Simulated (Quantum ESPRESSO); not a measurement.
# Co K ELNES/XANES of HfCo (Pm-3m) from DFT, part 2 of 3

What does one-electron theory with a core hole give for the Co K edge of HfCo (Pm-3m)?

Quantum ESPRESSO 7.5; X-ray absorption near-edge structure, plane-wave PAW LDA, one-electron final states by a Lanczos continued fraction.

So far. Step 2 (The field without a hole): The mesh shows no gap, so the system is treated as a metal and the core electron is put at the Fermi level (neutral cell). Step 3 (Spectrum without a core hole, Co atom 2): Main maxima below 30 eV (height): 0.9 eV (0.75), 13.5 eV (1.61) and 18.6 eV (1.35). A K edge sees empty p states, which here mix into the lowest empty bands, so that weight starts at the zero.

## (6) Supercell with XCH, Co atom 2

Level of this step: plane-wave PAW DFT, LDA, scalar-relativistic, self-consistent field (Quantum ESPRESSO).

The holes are 5.5 Å apart. The excited electron is kept in the cell, where it fills the lowest empty states and screens the hole.

Contents of scf.in:

```
&control
   calculation='scf', prefix='x', pseudo_dir='../pp', outdir='tmp', tprnfor=.true.
/
&system
   ibrav=0, nat=8, ntyp=3, nbnd=59
   ecutwfc=52, ecutrho=300
   occupations='smearing', smearing='mv', degauss=0.015
   nspin=2
   starting_magnetization(2)=0.30
   starting_magnetization(3)=0.33
/
&electrons
   conv_thr=8.0e-08, electron_maxstep=120
   mixing_beta=0.3, mixing_mode='local-TF'
/
ATOMIC_SPECIES
Hf 1.0 Hf.lda-spn-kjpaw.UPF
Co0 1.0 Co.lda-n-kjpaw-1sch.UPF
Co 1.0 Co.lda-n-kjpaw.UPF
CELL_PARAMETERS angstrom
  3.16400000 3.16400000 3.16400000
  -3.16400000 3.16400000 -3.16400000
  -3.16400000 -3.16400000 3.16400000
ATOMIC_POSITIONS crystal
Hf   0.50000000 0.00000000 0.00000000
Hf   0.50000000 0.50000000 0.50000000
Hf   0.00000000 0.00000000 0.50000000
Hf   0.00000000 0.50000000 0.00000000
Co0  0.00000000 0.00000000 0.00000000
Co   0.00000000 0.50000000 0.50000000
Co   0.50000000 0.00000000 0.50000000
Co   0.50000000 0.50000000 0.00000000
K_POINTS automatic
6 6 6 0 0 0
```

Run with:

```
$ OMP_NUM_THREADS=1 mpirun --oversubscribe --bind-to none -np 4 pw.x -nk 4 -in scf.in > scf.out
```

The log of the run:

```text
     [... banner and references ...]
[banner, memory and clock lines left out]
using ibrav=0 with symmetry is DISCOURAGED, use correct ibrav instead

     G-vector sticks info

     bravais-lattice index     =            0
     lattice parameter (alat)  =      10.3561  a.u.
     unit-cell volume          =     854.9998 (a.u.)^3
     number of atoms/cell      =            8
     number of atomic types    =            3
     number of electrons       =        85.00
     number of Kohn-Sham states=           59
     kinetic-energy cutoff     =      52.0000  Ry
     charge density cutoff     =     300.0000  Ry
     scf convergence threshold =      8.0E-08
     mixing beta               =       0.3000
     number of iterations used =            8  local-TF  mixing
     Exchange-correlation= SLA  PZ   NOGX NOGC
                           (   1   1   0   0   0   0   0)

     celldm(1)=  10.356094  celldm(2)=   0.000000  celldm(3)=   0.000000
     celldm(4)=   0.000000  celldm(5)=   0.000000  celldm(6)=   0.000000

     crystal axes: (cart. coord. in units of alat)
               a(1) = (   0.577350   0.577350   0.577350 )
               a(2) = (  -0.577350   0.577350  -0.577350 )
               a(3) = (  -0.577350  -0.577350   0.577350 )

     reciprocal axes: (cart. coord. in units 2 pi/alat)
               b(1) = ( -0.000000  0.866025  0.866025 )
               b(2) = ( -0.866025  0.866025  0.000000 )
               b(3) = ( -0.866025 -0.000000  0.866025 )

     PseudoPot. #1 for Hf:     Pseudo is Projector augmented-wave + core cor, Zval = 12.0

[...]
-15.9405 -15.9405 -15.5497 -15.5497 -15.5497 -15.4826 -15.4623 -15.4623
     6.7191  10.2056  10.2408  10.2408  10.9329  10.9329  10.9329  11.1298
    11.1298  12.3771  12.3771  12.3771  12.6523  12.6523  12.6523  13.4196
    13.4196  13.4196  13.8210  13.8210  14.2574  14.4851  14.4851  14.5634
    15.5405  15.5405  15.5405  15.6369  15.6369  15.6369  15.8754  15.8754
    16.3866  16.3866  16.3866  18.8467  18.8467  18.8467  19.0298  19.0298
    19.0298  20.0398  20.0398

     [... bands of 31 further k-points ...]

     the Fermi energy is    14.8273 ev

!    total energy              =   -3345.14285489 Ry
     total all-electron energy =   -131117.857928 Ry
     estimated scf accuracy    <       0.00000001 Ry
     smearing contrib. (-TS)   =       0.00013778 Ry
     internal energy E=F+TS    =   -3345.14299267 Ry

     The total energy is F=E-TS. E is the sum of the following terms:
     one-electron contribution =     -71.53951738 Ry
     hartree contribution      =     116.00461653 Ry
     xc contribution           =    -295.22860437 Ry
     ewald contribution        =    -555.03026795 Ry
     one-center paw contrib.   =   -2539.34921949 Ry

     total magnetization       =     0.01 Bohr mag/cell
     absolute magnetization    =     0.01 Bohr mag/cell

     convergence has been achieved in  23 iterations

     Forces acting on atoms (cartesian axes, Ry/au):

     atom    1 type  1   force =     0.00000000   -0.00000000   -0.00000000
     atom    2 type  1   force =     0.00000000    0.00000000   -0.00000000
     atom    3 type  1   force =    -0.00000000    0.00000000    0.00000000
[...]
atom    7 type  3   force =    -0.00000000    0.00000000    0.00000000
     atom    8 type  3   force =    -0.00000000    0.00000000    0.00000000

     Total force =     0.000000     Total SCF correction =     0.000000

     XML data file, charge density, pseudopotentials, collected wavefunctions
```

It took 1.8 min on 4 MPI ranks of AMD EPYC 7B13 (Zen 3), shared host; peak memory 0.26 GiB.

Energy with the hole: -1783949.338 eV, cores included.

## (7) Spectrum with XCH, Co atom 2

The Lanczos recursion gives the spectrum without computing empty bands; each polarisation needs a run of its own on the full k mesh. xe0 is set between filled and empty states, and states below it are cut, here at the Fermi level, which holds the excited electron. The file of filecore holds the core orbital, taken from the hole-free data set.

Contents of xspectra.in:

```
&input_xspectra
   calculation='xanes_dipole', edge='K'
   prefix='x', outdir='tmp', xiabs=2, xe0=14.8273
   xonly_plot=.false., x_save_file='xanes.sav'
   xniter=3000, xcheck_conv=20, xerror=0.005
   xcoordcrys=.false., xepsilon(1)=1, xepsilon(2)=0, xepsilon(3)=0
/
&plot
   xnepoint=413, xemin=-10, xemax=45, terminator=.true., cut_occ_states=.true.
   xgamma=0.4
/
&pseudos
   filecore='../Co.wfc'
/
&cut_occ
   cut_desmooth=0.1, cut_stepl=0.05, cut_stepu=0.05, cut_ierror=1e-5
/
5 5 5 0 0 0
```

Run with:

```
$ OMP_NUM_THREADS=1 mpirun --oversubscribe --bind-to none -np 4 xspectra.x -nk 4 -in xspectra.in > xspectra.out
```

The log of the run:

```text
     [... banner and references ...]
Reading input_file

     calculation: xanes_dipole

     xepsilon  [cartesian coordinates]:   1.000000   0.000000   0.000000

     xonly_plot: FALSE
        => complete calculation: Lanczos + spectrum plot

     filecore (core-wavefunction file): ../Co.wfc

     main plot parameters:
        cut_occ_states: TRUE
        gamma_mode:  constant
        -> using xgamma [eV]:  0.40
        xemin [eV]: -10.00
        xemax [eV]:  45.00
        xnepoint:  413
        xe0 [eV]:  14.827300 (energy zero read in input file)

     WARNING: variable ef_r is obsolete

                      Reading SCF save directory: x.save

     tmp/x.save/

     Exchange-correlation= PZ
                           (   1   1   0   0   0   0   0)

     G-vector sticks info

                           Getting the Fermi energy

     From SCF save directory (spin polarized work):
        ehomo [eV]:   15.1853 (highest occupied level:max of up and down)
        elumo [eV]:   15.2040 (lowest occupied level:min of up and down)
        ef    [eV]:   15.1853

     -> ef (in eV) will be written in x_save_file

                           Energy zero of the spectrum

     -> ef will NOT be used as energy zero of the spectrum
       (because xe0 read in input file)

     G-vector sticks info

     bravais-lattice index     =            0
     lattice parameter (alat)  =      10.3561  a.u.
     unit-cell volume          =     854.9998 (a.u.)^3
     number of atoms/cell      =            8
     number of atomic types    =            3
     number of electrons       =        85.00
     number of Kohn-Sham states=           59
     kinetic-energy cutoff     =      52.0000  Ry
     charge density cutoff     =     300.0000  Ry
     Exchange-correlation= PZ
                           (   1   1   0   0   0   0   0)

     celldm(1)=  10.356094  celldm(2)=   0.000000  celldm(3)=   0.000000
     celldm(4)=   0.000000  celldm(5)=   0.000000  celldm(6)=   0.000000

     crystal axes: (cart. coord. in units of alat)
               a(1) = (   0.577350   0.577350   0.577350 )
               a(2) = (  -0.577350   0.577350  -0.577350 )
               a(3) = (  -0.577350  -0.577350   0.577350 )

     reciprocal axes: (cart. coord. in units 2 pi/alat)
               b(1) = ( -0.000000  0.866025  0.866025 )
               b(2) = ( -0.866025  0.866025  0.000000 )
               b(3) = ( -0.866025 -0.000000  0.866025 )

     PseudoPot. #1 for Hf:     Pseudo is Projector augmented-wave + core cor, Zval = 12.0

     PseudoPot. #2 for Co:     Pseudo is Projector augmented-wave + core cor, Zval = 10.0

     PseudoPot. #3 for Co:     Pseudo is Projector augmented-wave + core cor, Zval =  9.0

     atomic species   valence    mass     pseudopotential
     Hf               12.00     1.00000     Hf( 1.00)
     Co0              10.00     1.00000     Co( 1.00)
     Co                9.00     1.00000     Co( 1.00)

     Starting magnetic structure
     atomic species   magnetization
     Hf              0.000
     Co0             0.300
     Co              0.330

     48 Sym. Ops., with inversion, found

   Cartesian axes

     site n.     atom                  positions (alat units)
         1        Hf     tau(   1) = (   0.2886751   0.2886751   0.2886751  )
         2        Hf     tau(   2) = (  -0.2886751   0.2886751   0.2886751  )
         3        Hf     tau(   3) = (  -0.2886751  -0.2886751   0.2886751  )
         4        Hf     tau(   4) = (  -0.2886751   0.2886751  -0.2886751  )
         5        Co0    tau(   5) = (   0.0000000   0.0000000   0.0000000  )
         6        Co     tau(   6) = (  -0.5773503   0.0000000   0.0000000  )
         7        Co     tau(   7) = (   0.0000000   0.0000000   0.5773503  )
         8        Co     tau(   8) = (   0.0000000   0.5773503   0.0000000  )

     number of k points=   125  Marzari-Vanderbilt smearing, width (Ry)=  0.0150

     Number of k-points >= 100: set verbosity='high' to print them.

     Dense  grid:    75205 G-vectors     FFT dimensions: (  60,  60,  60)

     Smooth grid:    43227 G-vectors     FFT dimensions: (  48,  48,  48)

     The potential is recalculated from file :
     tmp/x.save/charge-density

     Starting wfcs are   76 atomic wfcs
     Checking if some PAW data can be deallocated...

               Reading core wavefunction file for the absorbing atom

     ../Co.wfc successfully read

                              Attributing the PAW radii
                     for the absorbing atom [units: Bohr radius]

        PAW proj 1: r_paw(l= 0)= 3.30  (1.5*r_cut)
        PAW proj 2: r_paw(l= 0)= 3.30  (1.5*r_cut)
        PAW proj 3: r_paw(l= 1)= 3.30  (1.5*r_cut)
        PAW proj 4: r_paw(l= 1)= 3.30  (1.5*r_cut)
        PAW proj 5: r_paw(l= 2)= 2.70  (1.5*r_cut)
        PAW proj 6: r_paw(l= 2)= 2.70  (1.5*r_cut)

        NB: The calculation will not necessary use all these r_paw values.
            - For a edge in the electric-dipole approximation,
              only the r_paw(l=1) values are used.
            - For a K edge in the electric-quadrupole approximation,
              only the r_paw(l=2) values are used.

            - For a L2 or L3 edge in the electric-quadrupole approximation,

              all projectors (s, p and d) are used.

     init_gipaw_1: projectors nearly linearly dependent:
     ntyp =  1, l/n1/n2 =  1 2 1  0.99844457
     init_gipaw_1: projectors nearly linearly dependent:
     ntyp =  1, l/n1/n2 =  2 2 1  0.99883522

                          Starting XANES calculation
                     in the electric dipole approximation

     Method of calculation based on the Lanczos recursion algorithm
        - STEP 1: Construction of a kpoint-dependent Lanczos basis,
          in which the Hamiltonian is tridiagonal (each 'iter'
          corresponds to the calculation of one more Lanczos vector)
        - STEP 2: Calculation of the cross-section as a continued fraction
          averaged over the k-points.

     ... Begin STEP 1 ...

        Radial transition matrix element(s) used in the calculation of the
        initial vector of the Lanczos basis (|tilde{phi}_abs> normalized)
        | For PAW proj. (l=1) #1: radial matrix element =   0.004316778
        | For PAW proj. (l=1) #2: radial matrix element =   0.008357656

NB: the    63 k-point are not all listed below because npool=  4
        |-------------------------------------------------------------
        ! k-point #     1:  (-0.0000,  0.0000,  0.0000),  0.0080,   1
        |-------------------------------------------------------------
 okvan= T
        |   Norm of the initial Lanczos vector: 0.61124345E-02
        |   Estimated error at iter     20:   1.01790124
        |   Estimated error at iter     40:   0.86887315
        |   Estimated error at iter     60:   0.37840522
        |   Estimated error at iter     80:   0.33078809
        !   => CONVERGED at iter    100 with error=  0.00248095
        |-------------------------------------------------------------
        ! k-point #     2:  (-0.1732, -0.0000,  0.1732),  0.0080,   1
        |-------------------------------------------------------------
 okvan= T
        |   Norm of the initial Lanczos vector: 0.61124317E-02
        |   Estimated error at iter     20:   1.01573524
[...]
!   => CONVERGED at iter    420 with error=  0.00359486
        |-------------------------------------------------------------
     [... 60 further k-points ...]
        ! k-point #    63:  (-0.6928,  0.6928,  0.6928),  0.0080,   1
        |-------------------------------------------------------------
 okvan= T
        |   Norm of the initial Lanczos vector: 0.61124271E-02
[...]
|   Estimated error at iter    320:   0.02052464
        |   Estimated error at iter    340:   0.01684082
        |   Estimated error at iter    360:   0.02939008
        !   => CONVERGED at iter    380 with error=  0.00190869

     Results of STEP 1 successfully written in x_save_file
     x_save_file name:
     ->  xanes.sav
     x_save_file version:  2

     ... End STEP 1 ...

     ... Begin STEP 2 ...

     The spectrum is calculated using the following parameters:
        xe0 [eV]:   14.8273
        the occupied states are elimintate from the spectrum
        xemin [eV]: -10.00
        xemax [eV]:  45.00
        xnepoint:  413
        constant broadening parameter [eV]:    0.400
        Core level energy [eV]:  -7709.
         (from electron binding energy of neutral atoms in X-ray data booklet)

     Cross-section successfully written in xanes.dat

     ... End STEP 2 ...

                                END JOB XSpectra
```

The job ended after 2.1 min (4 MPI ranks; peak memory 0.14 GiB; 8.2 min of CPU time).

The Co K spectrum, Co atom 2, excited-electron core hole (neutral cell) (energy from the energy zero of the input (xe0, at the border of filled and empty states); intensity scaled to a mean of 1 over the first 20 eV; folded afterwards to Lorentzian half width 0.67 eV up to 4 eV, rising linearly to 1.75 eV at 25 eV; the points at xe0, where the cut of filled states can leave a spike, are interpolated):

```
E (eV)  intensity
  -2.0       0.10
  -0.5       0.26
   1.0       0.73
   2.5       0.62
   4.0       0.44
   5.5       0.45
   7.0       0.76
   8.5       0.76
  10.0       1.04
  11.5       1.39
  13.0       1.61
  14.5       1.47
  16.0       1.29
  17.5       1.27
  19.0       1.30
  20.5       1.23
  22.0       1.13
  23.5       1.08
  25.0       1.12
  26.5       1.22
  28.0       1.32
  29.5       1.43
  31.0       1.54
```

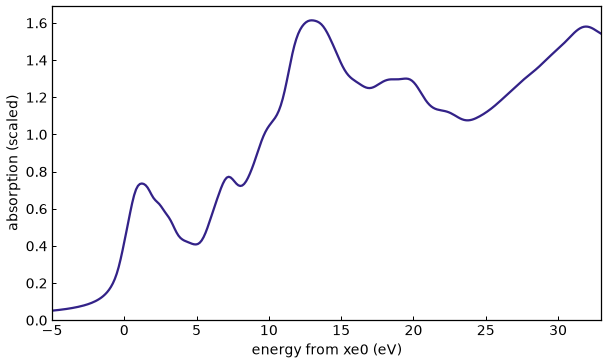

The Co K edge, Co atom 2, excited-electron core hole (neutral cell): main maxima at 7.2, 13.0 and 19.5 eV.

Main maxima below 30 eV (height): 1.2 eV (0.74), 7.2 eV (0.77), 13.0 eV (1.61) and 19.5 eV (1.30). 

The total-energy difference is 7719.50 eV. One term is added: -27.74 eV, since the hole is spin-paired here and a spin-polarised one costs that much less in the free atom (computed apart). The photon energy is then 7691.76 eV. The tabulated edge of the element is 7709 eV. The functional leaves an error in such absolute values: in the free atom LDA prices this hole 16.9 eV below PBE (computed apart), and PBE is itself good to a few eV.

## (8) Quadrupole spectrum with XCH, Co atom 2

Pre-edge features of transition metals can come from s→d transitions, which the dipole operator misses, so the quadrupole term is computed on the same field.

Changed against the first core-hole run: operator from dipole to quadrupole.

Contents of xspectra.in:

```
&input_xspectra
   calculation='xanes_quadrupole', edge='K'
   prefix='x', outdir='tmp', xiabs=2, xe0=14.8273
   xonly_plot=.false., x_save_file='xanes.sav'
   xniter=3000, xcheck_conv=20, xerror=0.005
   xcoordcrys=.false., xepsilon(1)=1, xepsilon(2)=0, xepsilon(3)=0
   xkvec(1)=0, xkvec(2)=1, xkvec(3)=0
/
&plot
   xnepoint=226, xemin=-8, xemax=22, terminator=.true., cut_occ_states=.true.
   xgamma=0.4
/
&pseudos
   filecore='../Co.wfc'
/
&cut_occ
   cut_desmooth=0.1, cut_stepl=0.05, cut_stepu=0.05, cut_ierror=1e-5
/
5 5 5 0 0 0
```

The log of the run:

```text
     [... banner and references ...]
Reading input_file

     calculation: xanes_qyadrupole

     xepsilon  [cartesian coordinates]:   1.000000   0.000000   0.000000

     xonly_plot: FALSE
        => complete calculation: Lanczos + spectrum plot

     filecore (core-wavefunction file): ../Co.wfc

     main plot parameters:
        cut_occ_states: TRUE
        gamma_mode:  constant
        -> using xgamma [eV]:  0.40
        xemin [eV]:  -8.00
        xemax [eV]:  22.00
        xnepoint:  226
        xe0 [eV]:  14.827300 (energy zero read in input file)

[...]
Results of STEP 1 successfully written in x_save_file
     x_save_file name:
     ->  xanes.sav
     x_save_file version:  2

     ... End STEP 1 ...

     ... Begin STEP 2 ...

     The spectrum is calculated using the following parameters:
        xe0 [eV]:   14.8273
        the occupied states are elimintate from the spectrum
        xemin [eV]:  -8.00
        xemax [eV]:  22.00
        xnepoint:  226
        constant broadening parameter [eV]:    0.400
        Core level energy [eV]:  -7709.
         (from electron binding energy of neutral atoms in X-ray data booklet)

     Cross-section successfully written in xanes.dat

     ... End STEP 2 ...

                                END JOB XSpectra
```

Wall time 2.5 min (4 MPI ranks); peak memory 0.14 GiB; 9.9 min of CPU time.

Dipole and quadrupole parts on one scale (eps x, k y):

```
E (eV)  dipole  quadrupole × 20
  -3.0    0.08             0.00
  -2.0    0.10             0.00
  -1.0    0.17             0.01
   0.0    0.42             0.03
   1.0    0.73             0.06
   2.0    0.66             0.11
   3.0    0.56             0.12
   4.0    0.44             0.16
   5.0    0.41             0.07
   6.0    0.55             0.03
   7.0    0.76             0.03
   8.0    0.72             0.03
   9.0    0.85             0.04
  10.0    1.04             0.04
  11.0    1.21             0.03
  12.0    1.54             0.03
  13.0    1.61             0.02
  14.0    1.55             0.03
  15.0    1.38             0.03
  16.0    1.29             0.02
  17.0    1.25             0.02
  18.0    1.29             0.03
  19.0    1.30             0.02
  20.0    1.28             0.02
  21.0    1.17             0.01
  22.0    1.13             0.02
```

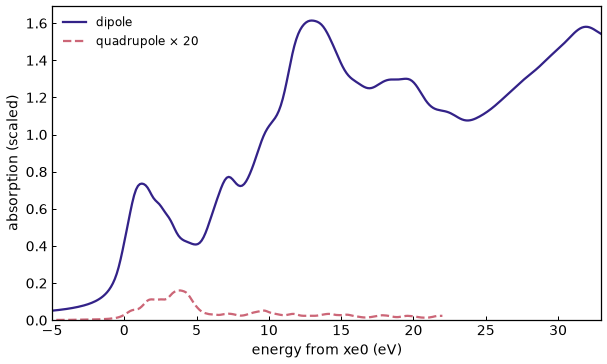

Dipole spectrum and the quadrupole part, magnified.

## (9) Reference energy of the supercell

The cell and mesh change for the next run, so it gets a reference energy of its own.

Contents of scf.in:

```
&control
   calculation='scf', prefix='x', pseudo_dir='../pp', outdir='tmp', tprnfor=.true.
/
&system
   ibrav=0, nat=4, ntyp=2, nbnd=29
   ecutwfc=52, ecutrho=300
   occupations='smearing', smearing='mv', degauss=0.015
   nspin=2
   starting_magnetization(2)=0.33
/
&electrons
   conv_thr=4.0e-08, electron_maxstep=120
   mixing_beta=0.3, mixing_mode='local-TF'
/
ATOMIC_SPECIES
Hf 1.0 Hf.lda-spn-kjpaw.UPF
Co 1.0 Co.lda-n-kjpaw.UPF
CELL_PARAMETERS angstrom
  3.16400000 0.00000000 3.16400000
  0.00000000 3.16400000 3.16400000
  -3.16400000 0.00000000 3.16400000
ATOMIC_POSITIONS crystal
Hf   0.25000000 0.50000000 0.75000000
Hf   0.75000000 0.50000000 0.25000000
Co   0.00000000 0.00000000 0.00000000
Co   0.50000000 0.00000000 0.50000000
K_POINTS automatic
8 8 8 0 0 0
```

Run with:

```
$ OMP_NUM_THREADS=1 mpirun --oversubscribe --bind-to none -np 4 pw.x -nk 4 -in scf.in > scf.out
```

The log of the run:

```text
     [... banner and references ...]
[banner, memory and clock lines left out]
Found identity + ( -0.5000  0.0000  0.5000) symmetry
     This is a supercell, fractional translations are disabled
     using ibrav=0 with symmetry is DISCOURAGED, use correct ibrav instead

     G-vector sticks info

     bravais-lattice index     =            0
     lattice parameter (alat)  =       8.4557  a.u.
[...]
Forces acting on atoms (cartesian axes, Ry/au):

     atom    1 type  1   force =    -0.00000000    0.00000000    0.00000000
     atom    2 type  1   force =    -0.00000000   -0.00000000   -0.00000000
     atom    3 type  2   force =     0.00000000   -0.00000000    0.00000000
     atom    4 type  2   force =     0.00000000    0.00000000   -0.00000000

     Total force =     0.000000     Total SCF correction =     0.000000

     XML data file, charge density, pseudopotentials, collected wavefunctions
[key lines of the parts left out:]
!    total energy              =   -1671.32515540 Ry
total magnetization       =     0.15 Bohr mag/cell
the Fermi energy is    14.8248 ev
convergence has been achieved in  23 iterations
```

Run time: 39 s. Hardware: 4 MPI ranks; peak memory 0.14 GiB; 2.6 min of CPU time.

(Part 2 of 3 ends here.)

[Banner, clock and machine lines of the logs are left out without a mark of their own.]

[Logs are printed without paths, hosts, clocks, repeated set-up lines and the standing remarks that a program may print on its own settings, such as how far it seeks lower states.]

[Hosts, paths, dates, database ids (printed as entryN), source tags and the programs' standing remarks are cut or masked in the printed files.]

[Lists of maxima count a maximum above −3 eV only where it reaches 4 % of the highest in the window and stands out from its surroundings by 2 % of it (1.5 % where it reaches 55 %); shoulders and weaker maxima are passed over, and of the rest the first, up to two pre-edge ones and the few strongest are named.]
